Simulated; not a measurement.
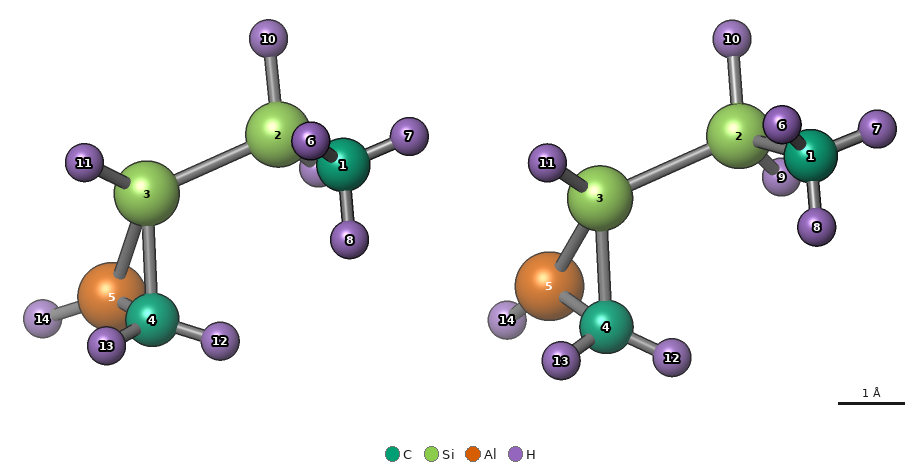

Two geometries of C2H9AlSi2 (coarse preliminary run), drawn at one scale. One is the start of a relaxation, the other its converged end. The picture is a ball-and-stick view, seen from a free direction.

Method: RKS PBE-D4/def2-SVP. Settings: force threshold 0.03 eV/Å; at most 200 steps.

Which one is relaxed?

Answer. The right one is the relaxed one. The start comes from a force field. After 10 geometry steps the energy has fallen by 16.3 kcal/mol. The largest force component goes from 2.7 to 0.024 eV/Å. The forces were under the threshold at step 4 (counted from 0), but the run went on from there. Al5 moves most after the best rigid fit: 0.38 Å. Largest moves by element: Al 0.38 Å, H 0.31 Å, C 0.22 Å, Si 0.13 Å. Among the contacts that change: Si2–Si3 2.213 → 2.341 Å, C1–Si2 1.806 → 1.899 Å, Si3–Al5 2.430 → 2.352 Å, Si2–H9 1.444 → 1.513 Å. Among the angles between lasting bonds that change: Si3–Al5–H14 143.4° → 164.1°, Al5–C4–H12 117.0° → 126.5°, Si3–C4–H12 110.0° → 117.5°. Cost: 18 s on 4 threads of Arm Neoverse V1, on a shared host.
